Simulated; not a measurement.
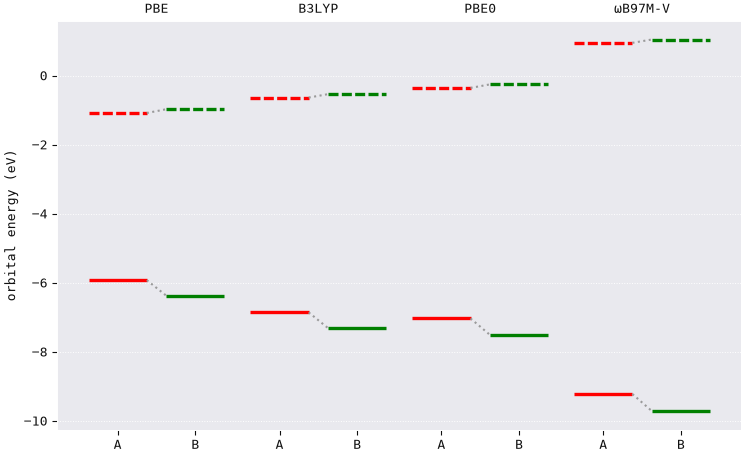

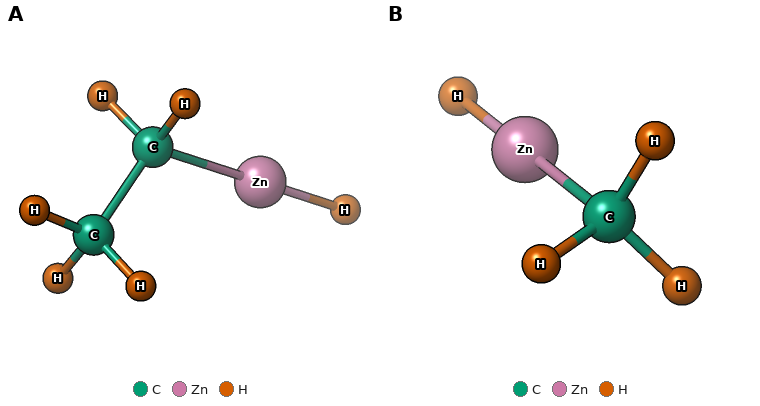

One change: A, C₂H₆Zn (SMILES C[CH2][ZnH]), becomes B, CH₄Zn (SMILES [CH3][ZnH]). CH₃ on C is replaced by H. HOMO (solid) and LUMO (dashed) computed in def2-TZVPP at PBE0-D4/def2-TZVP geometries, both minima by their frequencies, gas phase. Empty levels above zero depend strongly on the basis.

> What does the change do to HOMO and LUMO?

PBE: the HOMO falls by 0.45 eV, the LUMO rises by 0.11 eV, and the separation goes from 4.84 to 5.40 eV. B3LYP: the HOMO falls by 0.46 eV, the LUMO rises by 0.10 eV, and the separation goes from 6.22 to 6.78 eV. PBE0: the HOMO falls by 0.48 eV, the LUMO rises by 0.10 eV, and the separation goes from 6.68 to 7.25 eV. ωB97M-V: the HOMO falls by 0.49 eV, the LUMO rises by 0.10 eV, and the separation goes from 10.17 to 10.76 eV.

> Do the functionals agree on the effect?

They agree on the direction for both levels; the HOMO shift lies between −0.49 and −0.45 eV and the LUMO shift between 0.10 and 0.11 eV, while the separations themselves differ by up to 5.4 eV between functionals.
